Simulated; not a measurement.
# CaTiO3 (model cell, started as cubic perovskite with Ti in the octahedra): following an unstable mode, part 2 of 3

Which phase does CaTiO3 (model cell, started as cubic perovskite with Ti in the octahedra) fall into along its unstable mode, and how much energy does it gain?

DFT LDA, scalar-relativistic, plane waves, PAW; PAW set soft_1.

So far, highest frequency on the path or at a solved wavevector (cm⁻¹): step 2 (response at finite wavevector) 918. Also lowest frequency on the path (cm⁻¹): step 2 -221.

### Step 4. The mode frozen in, largest atomic shift 0.32 Å

The atoms are moved along the unstable eigenvector, the largest shift by 0.32 Å, with the cell fixed.

The input, input.yaml:

```yaml
crystal:
  lattice:
    - [3.8043919271, 3.8043919271, 0.0]
    - [3.8043919271, 0.0, 3.8043919271]
    - [3.8043919271, 0.0, -3.8043919271]
  atoms:
    - { symbol: Ca, position: [0.0, 0.0, 0.0] }
    - { symbol: Ca, position: [0.0, 0.5, 0.5] }
    - { symbol: Ti, position: [0.5, 0.25, 0.75] }
    - { symbol: Ti, position: [0.5, 0.75, 0.25] }
    - { symbol: O, position: [0.4405229077, 0.0, 0.0] }
    - { symbol: O, position: [0.5594770923, 0.5, 0.5] }
    - { symbol: O, position: [0.0, 0.5594770923, 0.0] }
    - { symbol: O, position: [0.0, -0.0594770923, 0.5] }
    - { symbol: O, position: [0.4405229077, 0.0594770923, 0.5] }
    - { symbol: O, position: [0.5594770923, 0.4405229077, 0.0] }
kpoints:
  mp_grid: { grid: [8, 8, 8] }
hamiltonian:
  xc: lda
  pseudopotentials: { kind: paw, paw: { folder: soft_1 }, xc_functional: pbe }
scf:
  occupations: { method: gaussian, width: 0.02 }
output:
  forces: true
  stress: true
  eigenvalues: true
```

Started as:

```
$ dft run input.yaml --threads 4 --pin off --max-ram 16384MiB --backend cpu --events-out ev --progress --plain --runs-dir out
```

Numbers of over 12 decimals in the logs are rounded to 6 here.

Output:

```text
[...]
Crystal: 10 atoms, lattice volume = 110.125 Å³
Basis set: ecut = 420 eV, 2109 PW (Γ)
Bands: 50, of which v1, the nominal top of the filled ones, is band 40 counted from 1 (39 counted from 0)
Symmetry: 12 space group operations
[...]
k-points: 65 of 512
[...]
k-point 0: bands = [... 36 lower, 8.8314, 8.8653, 8.8653, 9.0058, 11.3463, 11.3463, 11.4115, 13.4918, ... 4 higher]
  k-point 1: bands = [... 36 lower, 8.6941, 8.7909, 8.8968, 8.8968, 11.5523, 11.5542, 11.5542, 13.5386, ... 4 higher]
  k-point 2: bands = [... 36 lower, 8.3118, 8.6999, 8.7574, 8.7574, 11.8901, 11.9946, 11.9946, 13.5184, ... 4 higher]
  k-point 64: bands = [... 36 lower, 7.9006, 8.0811, 8.4099, 8.8985, 12.0039, 12.8563, 12.9678, 13.0694, ... 4 higher]
[key lines of the parts left out:]
SCF converged after 8 iterations
Free energy (F): -11795.190080 eV
Fermi energy:    10.201345 eV
P = ⅓ Tr σ = -3.4831 GPa (-34.831 kbar)
```

Wall time 1.9 s (4 threads of AMD EPYC 9R45, shared host); peak memory 0.66 GiB; 7.2 s of CPU time.

This step gave:

| Property | Result |
| --- | --- |
| pressure | -3.483 GPa |
| gap on the k-mesh | 2.290 eV |
| energy from the undistorted cell | -55.14 meV/atom |

The energy, extrapolated to zero smearing, is -55.14 meV/atom against the undistorted cell.

The run ends at a pressure of -3.48 GPa, with forces up to 0.25 eV/Å.

### Step 5. Energy along the mode, all amplitudes (two of the runs are shown above)

An imaginary frequency means negative curvature, so the energy should fall and then rise again as anharmonic terms take over.

Numbers from this step:

| Item | Value |
| --- | --- |
| depth at the lowest point sampled | 55.14 meV/atom |
| largest atomic shift at that point | 0.32 Å |

The energy from the parent by largest atomic shift:

```csv
largest atomic shift (Å),energy from the parent (meV/atom)
0.000,0
0.040,-1.37
0.080,-5.38
0.140,-15.6
0.220,-34.1
0.320,-55.1
0.450,-51.6
0.600,57.7
```

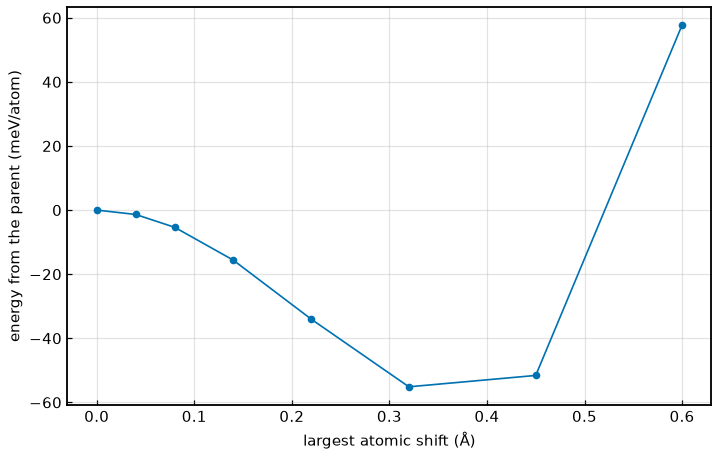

Energy from the parent against largest atomic shift.

Displacement at unit largest shift by atom:

```csv
atom,x (Å),y (Å),z (Å),size
Ca1,0.000,0.000,0.000,0.000
Ca2,0.000,0.000,0.000,0.000
Ti3,0.000,0.000,0.000,0.000
Ti4,0.000,0.000,0.000,0.000
O5,-0.707,-0.707,0.000,1.000
O6,0.707,0.707,0.000,1.000
O7,0.707,0.000,0.707,1.000
O8,-0.707,0.000,-0.707,1.000
O9,0.000,-0.707,0.707,1.000
O10,0.000,0.707,-0.707,1.000
```

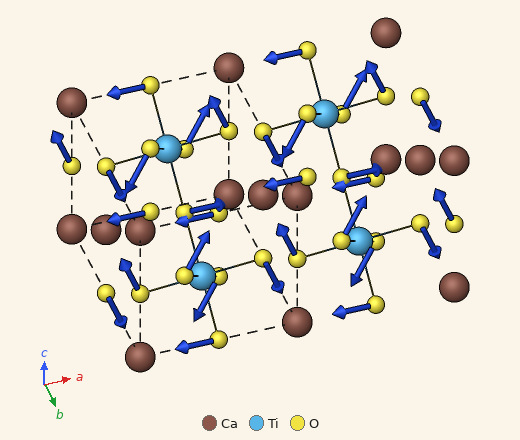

Displacement at unit largest shift as arrows, the longest 1.000 Å. 2×1×1 cells are drawn. Some periodic images of atoms are drawn too.

The lowest of the steps tried is at 0.32 Å, 55.1 meV/atom below the parent; the bottom of the well need not coincide with a step.

### Step 6. Relaxation from the frozen mode

Starting from the lowest point found, all atoms and the cell are let go, so that strain and other modes of the same symmetry can join in.

Changes to input.yaml since step 4:

```diff
@@ -22,3 +22,3 @@
 scf:
-  occupations: { method: gaussian, width: 0.02 }
+  occupations: { method: fixed }
 output:
@@ -27 +27,6 @@
   eigenvalues: true
+relax:
+  adjacent_minimum: "off"
+  f_tol: 0.002
+  max_steps: 120
+  cell: { stress_tol: 0.03 }
```

Output:

```text
[...]
Crystal: 10 atoms, lattice volume = 110.125 Å³
Basis set: ecut = 420 eV, 2109 PW (Γ)
Bands: 50, of which v1, the nominal top of the filled ones, is band 40 counted from 1 (39 counted from 0)
Symmetry: 12 space group operations
[...]
k-points: 65 of 512
[...]
SCF iter   1: F=—  HF=-11796.307040 eV  |F-HF|=—  |Δ(HF+E_count)|=         —  Δρ=6.01e-2  dr2=3.85e0  ethr=3.10e-3  ⟨swp⟩=5.4  Hψ=10868  notcnv=0  defer=415
[...]
SCF iter   9: F=-11795.190080 eV  HF=-11795.190080 eV  |F-HF|=5.82e-11  |Δ(HF+E_count)|=   8.30e-9  Δρ=1.21e-6  dr2=1.48e-9  ethr=1.25e-10  ⟨swp⟩=15.3  Hψ=16604  notcnv=0
SCF 1 converged in 9 iterations: F = -11795.190080 eV  dr2 = 1.48e-9
[...]
relax step   1: F+E_penalty+E_count = -11795.19007969 eV  Δ(F+E_penalty+E_count) = +0.000e0 eV  max|allowed force component| = 1.774e-1 eV/Å  Δτ_max = 0.0000 Å  P = -3.483 GPa  Ω = 110.125 Å³  (9 SCF iters, dr2 threshold 1.00e-7 eV, accepted)
Crystal: 10 atoms, lattice volume = 108.039 Å³
Basis set: ecut = 420 eV, 2097 PW (Γ)
[...]
iter 1 solved again at ethr=1.58e-5 eV; its pass at ethr=3.10e-3 eV (dr2=1.26e-2 eV) is discarded
[...]
SCF iter   6: F=-11795.263997 eV  HF=-11795.263997 eV  |F-HF|=3.86e-8  |Δ(HF+E_count)|=   1.20e-7  Δρ=1.02e-5  dr2=7.18e-8  ethr=1.25e-9  ⟨swp⟩=14.8  Hψ=16417  notcnv=0
SCF 2 converged in 6 iterations: F = -11795.263997 eV  dr2 = 7.18e-8
[...]
relax step   2: F+E_penalty+E_count = -11795.26399742 eV  Δ(F+E_penalty+E_count) = -7.392e-2 eV  max|allowed force component| = 1.253e-1 eV/Å  Δτ_max = 0.0344 Å  P = -0.347 GPa  Ω = 108.039 Å³  energy of the carried Pulay correction = +6.851e-3 eV  (6 SCF iters, dr2 threshold 1.00e-6 eV, accepted)
Crystal: 10 atoms, lattice volume = 106.691 Å³
Basis set: ecut = 420 eV, 2085 PW (Γ)
[...]
SCF iter   6: F=-11795.280243 eV  HF=-11795.280243 eV  |F-HF|=1.32e-8  |Δ(HF+E_count)|=   2.38e-7  Δρ=1.48e-5  dr2=1.33e-7  ethr=1.25e-9  ⟨swp⟩=15.7  Hψ=18026  notcnv=0
SCF 3 converged in 6 iterations: F = -11795.280243 eV  dr2 = 1.33e-7
relax step   3: F+E_penalty+E_count = -11795.28024344 eV  Δ(F+E_penalty+E_count) = -1.625e-2 eV  max|allowed force component| = 1.908e-2 eV/Å  Δτ_max = 0.0409 Å  P = +2.037 GPa  Ω = 106.691 Å³  energy of the carried Pulay correction = +1.135e-2 eV  (6 SCF iters, dr2 threshold 1.00e-6 eV, accepted)
[...]
relax step   4: F+E_penalty+E_count = -11795.28804732 eV  Δ(F+E_penalty+E_count) = -7.804e-3 eV  max|allowed force component| = 2.429e-2 eV/Å  Δτ_max = 0.0101 Å  P = +0.646 GPa  Ω = 107.345 Å³  energy of the carried Pulay correction = +9.162e-3 eV  (5 SCF iters, dr2 threshold 1.00e-6 eV, accepted)
[...]
relax step   5: F+E_penalty+E_count = -11795.28820542 eV  Δ(F+E_penalty+E_count) = -1.581e-4 eV  max|allowed force component| = 2.635e-3 eV/Å  Δτ_max = 0.0062 Å  P = -0.027 GPa  Ω = 107.630 Å³  energy of the carried Pulay correction = +8.210e-3 eV  (5 SCF iters, dr2 threshold 1.00e-6 eV, accepted)
[...]
relax step   6: F+E_penalty+E_count = -11795.28823369 eV  Δ(F+E_penalty+E_count) = -2.827e-5 eV  max|allowed force component| = 2.223e-6 eV/Å  Δτ_max = 0.0007 Å  P = -0.001 GPa  Ω = 107.626 Å³  energy of the carried Pulay correction = +8.225e-3 eV  (4 SCF iters, dr2 threshold 5.63e-9 eV, accepted)
[...]
relax step   7: F+E_penalty+E_count = -11795.28097348 eV  Δ(F+E_penalty+E_count) = +7.260e-3 eV  max|allowed force component| = 2.982e-5 eV/Å  Δτ_max = 0.0000 Å  P = -0.118 GPa  Ω = 107.626 Å³  stress off target by 1.55e-1 GPa  SCF on the basis re-selected at this cell (its energy is not comparable with the rows above)  (6 SCF iters)
[...]
relax step   8: F+E_penalty+E_count = -11795.28121273 eV  Δ(F+E_penalty+E_count) = -2.392e-4 eV  max|allowed force component| = 6.443e-6 eV/Å  Δτ_max = 0.0002 Å  P = -0.003 GPa  Ω = 107.562 Å³  energy of the carried Pulay correction = +2.115e-4 eV  (4 SCF iters, dr2 threshold 5.99e-8 eV, accepted)
[...]
SCF iter   5: F=-11795.280951 eV  HF=-11795.280951 eV  |F-HF|=2.18e-11  |Δ(HF+E_count)|=  3.09e-11  Δρ=1.85e-7  dr2=3.13e-11  ethr=1.00e-12  ⟨swp⟩=14.9  Hψ=16912  notcnv=0
SCF 9 converged in 5 iterations: F = -11795.280951 eV  dr2 = 3.13e-11
relax step   9: F+E_penalty+E_count = -11795.28095109 eV  Δ(F+E_penalty+E_count) = +2.616e-4 eV  max|allowed force component| = 2.260e-5 eV/Å  Δτ_max = 0.0000 Å  P = -0.004 GPa  Ω = 107.562 Å³  stress off target by 6.26e-3 GPa  SCF on the basis re-selected at this cell (its energy is not comparable with the rows above)  (5 SCF iters)
[...]
SCF converged after 5 iterations
Free energy (F): -11795.280951 eV
[...]
Internal energy: -11795.280951 eV  (E = F + TS)
E sigma→0 (E₀):  -11795.280951 eV
Fermi energy:    9.347927 eV
[...]
--- Forces (eV/Å), atoms counted from 1 ---
  atom   1  Ca    -0.00000000     0.00000000    -0.00000000
  atom   2  Ca     0.00000000    -0.00000000     0.00000000
  atom   3  Ti    -0.00000000     0.00000000    -0.00000000
  atom   4  Ti     0.00000000     0.00000000     0.00000000
  atom   5  O      0.00002260     0.00002260    -0.00000000
  atom   6  O     -0.00002260    -0.00002260     0.00000000
  atom   7  O     -0.00002260    -0.00000000    -0.00002260
  atom   8  O      0.00002260     0.00000000     0.00002260
  atom   9  O     -0.00000000     0.00002260    -0.00002260
  atom  10  O      0.00000000    -0.00002260     0.00002260
  max |Σ_I F_I| component: 6.29e-18 eV/Å
--- Stress (GPa, compression-positive) ---
       -0.004360       0.000949       0.000949
        0.000949      -0.004360      -0.000949
        0.000949      -0.000949      -0.004360
  P = ⅓ Tr σ = -0.0044 GPa (-0.044 kbar)
--- Band table (eV; the first three rows and the last of 65) ---
  k-point 0: bands = [... 36 lower, 8.9188, 9.0533, 9.0533, 9.3479, 11.6938, 11.6938, 11.7048, 13.6941, ... 6 higher]
  k-point 1: bands = [... 36 lower, 8.8330, 9.0516, 9.0516, 9.0661, 11.8435, 11.8975, 11.8975, 13.7424, ... 6 higher]
  k-point 2: bands = [... 36 lower, 8.4598, 8.7968, 8.9398, 8.9398, 12.1764, 12.3294, 12.3294, 13.7538, ... 6 higher]
  k-point 64: bands = [... 36 lower, 8.1700, 8.3675, 8.7502, 9.1220, 12.2917, 13.0448, 13.2514, 13.2820, ... 6 higher]
--- Relaxed structure (7 steps of the walk, 7 accepted, 2 SCFs on fresh bases) ---
  F+E_penalty+E_count = -11795.28095109 eV   max|allowed force component| = 2.260e-5 eV/Å   (the final SCF, on the basis selected at the relaxed cell)
  cell:  # Å, volume = 107.5624 Å³
    - [3.789857, 3.789857, 3.469446951953614e-18]
    - [3.789857, 3.469446951953614e-18, 3.789857]
    - [3.759567, 0.030290, -3.759567]
  atoms:
    - { symbol: Ca, position: [-3.1918541949735467e-19, 3.419843780328787e-19, 1.8239166828420187e-19] }
    - { symbol: Ca, position: [-3.7608262858090935e-19, 0.500000, 0.5] }
    - { symbol: Ti, position: [0.5, 0.250000, 0.75] }
    - { symbol: Ti, position: [0.500000, 0.75, 0.250000] }
    - { symbol: O, position: [0.427338, 7.911214076593809e-19, -8.039725950941895e-19] }
    - { symbol: O, position: [0.572662, 0.500000, 0.500000] }
    - { symbol: O, position: [-8.673617379884035e-19, 0.572662, 0.0] }
    - { symbol: O, position: [4.336808689942018e-19, -0.072662, 0.500000] }
    - { symbol: O, position: [0.427338, 0.072662, 0.5] }
    - { symbol: O, position: [0.572662, 0.427338, 1.1102230246251565e-16] }
```

Wall time 15 s (4 threads); peak memory 0.69 GiB; 57 s of CPU time.

Relaxation path:

```csv
step,energy less that of the first step (eV),largest force component (eV/Å),pressure (GPa),volume (Å³)
1,0.0000,0.1774,-3.48,110.12
2,-0.0739,0.1253,-0.35,108.04
3,-0.0902,0.0191,2.04,106.69
4,-0.0980,0.0243,0.65,107.34
5,-0.0981,0.0026,-0.03,107.63
6,-0.0982,0.0000,0.00,107.63
7*,-0.0909,0.0000,-0.12,107.63
8,-0.0911,0.0000,0.00,107.56
9*,-0.0909,0.0000,0.00,107.56
```

Relaxation steps marked * repeat the geometry before them on a plane-wave basis chosen anew for their cell, so energy and pressure can jump there.

The run keeps the 12 symmetry operations that it works with, so distortions that break them were not tested.

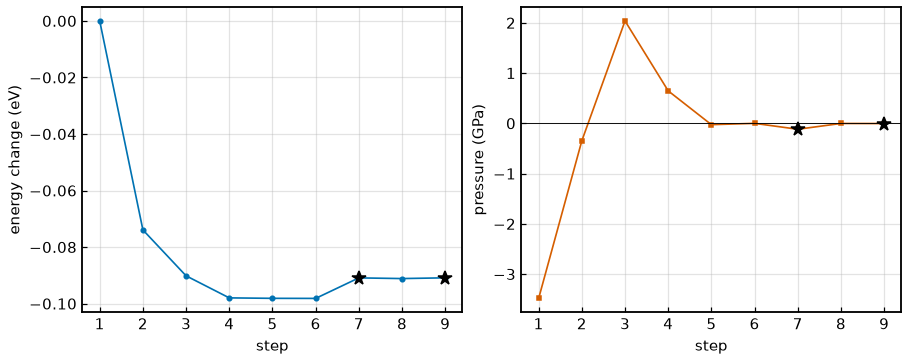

Energy and pressure along the relaxation. Stars mark steps on a basis chosen anew.

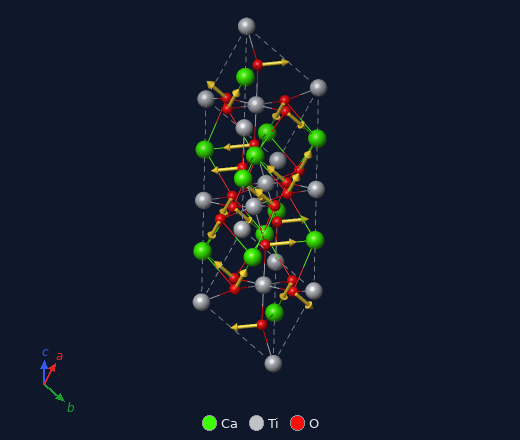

Displacements in the relaxation, exaggerated, measured against the changing cell; the longest in the cell stands for 0.07 Å. Bonds to atoms that aren't drawn are left out. Some periodic images of atoms are drawn too.

```csv
"conventional cell, symmetrised",before,after,change
a (Å),5.380,5.360,-0.4 %
b (Å),5.380,5.360,-0.4 %
c (Å),13.179,12.971,-1.6 %
volume (Å³/atom),11.01,10.76,-2.3 %
```

The atoms that moved most (Å, as changes of fractional coordinates times the final cell):

```csv
atom,dx,dy,dz,length
O9,0.000,-0.050,0.050,0.071
O5,-0.050,-0.050,0.000,0.071
O8,-0.050,0.000,-0.050,0.071
O10,0.000,0.050,-0.050,0.071
O7,0.050,0.000,0.050,0.071
O6,0.050,0.050,0.000,0.071
```

Numbers from this step:

- pressure: -0.004360 GPa
- gap on the k-mesh: 2.346 eV
- volume per atom: 10.76 Å³

The distorted start has space group R-3c; the relaxation ends in R-3c.

### Step 7. The new phase in its own primitive cell

The relaxed structure is symmetrised, reduced to its primitive cell and relaxed tightly, as its phonons need.

The input, input.yaml:

```yaml
crystal:
  lattice:
    - [2.6798335888, 1.5472026439, 4.3236866418]
    - [-2.6798335888, 1.5472026439, 4.3236866418]
    - [0.0, -3.0944052877, 4.3236866418]
  atoms:
    - { symbol: Ca, position: [0.75, 0.75, 0.75] }
    - { symbol: Ca, position: [0.25, 0.25, 0.25] }
    - { symbol: Ti, position: [0.5, 0.5, 0.5] }
    - { symbol: Ti, position: [0.0, 0.0, 0.0] }
    - { symbol: O, position: [0.1773379178, 0.75, 0.3226620822] }
    - { symbol: O, position: [0.8226620822, 0.25, 0.6773379178] }
    - { symbol: O, position: [0.3226620822, 0.1773379178, 0.75] }
    - { symbol: O, position: [0.6773379178, 0.8226620822, 0.25] }
    - { symbol: O, position: [0.25, 0.6773379178, 0.8226620822] }
    - { symbol: O, position: [0.75, 0.3226620822, 0.1773379178] }
kpoints:
  mp_grid: { grid: [6, 6, 6] }
hamiltonian:
  xc: lda
  pseudopotentials: { kind: paw, paw: { folder: soft_1 }, xc_functional: pbe }
scf:
  occupations: { method: fixed }
output:
  forces: true
  stress: true
  eigenvalues: true
relax:
  adjacent_minimum: "off"
  f_tol: 0.001
  max_steps: 60
  cell: { stress_tol: 0.01 }
```

Output:

```text
[...]
Crystal: 10 atoms, lattice volume = 107.562 Å³
Basis set: ecut = 420 eV, 2085 PW (Γ)
Bands: 50, of which v1, the nominal top of the filled ones, is band 40 counted from 1 (39 counted from 0)
Symmetry: 12 space group operations
[...]
k-points: 32 of 216
[...]
- { symbol: Ti, position: [0.500000, 0.500000, 0.500000] }
    - { symbol: Ti, position: [0.0, 0.0, 0.0] }
    - { symbol: O, position: [0.1773379178, 0.75, 0.322662] }
    - { symbol: O, position: [0.822662, 0.250000, 0.6773379178] }
    - { symbol: O, position: [0.3226620822, 0.177338, 0.750000] }
    - { symbol: O, position: [0.6773379178, 0.8226620822, 0.250000] }
    - { symbol: O, position: [0.25, 0.6773379178, 0.8226620822] }
    - { symbol: O, position: [0.75, 0.3226620822, 0.177338] }
[key lines of the parts left out:]
SCF converged after 5 iterations
Free energy (F): -11795.280925 eV
Fermi energy:    9.347948 eV
P = ⅓ Tr σ = -0.0043 GPa (-0.043 kbar)
```

Elapsed: 1.9 s, on 4 threads; peak memory 0.55 GiB.

Little changed from the start: no atom moved by 0.005 Å and no cell edge by 0.1 %.

This step gave:

- pressure: -0.004302 GPa
- direct gap on mesh: 2.346 eV

The largest force component left is 0.011 meV/Å and the pressure is -0.004 GPa, within the tolerances set. The cell now holds 10.76 Å³/atom.

(Continued in part 3 of 3.)

[Logs are printed without paths, hosts, clocks, repeated set-up lines and the standing remarks that a program may print on its own settings, such as how far it seeks lower states.]

[Hosts, paths, dates, database ids (printed as entryN), source tags and the programs' standing remarks are cut or masked in the printed files.]
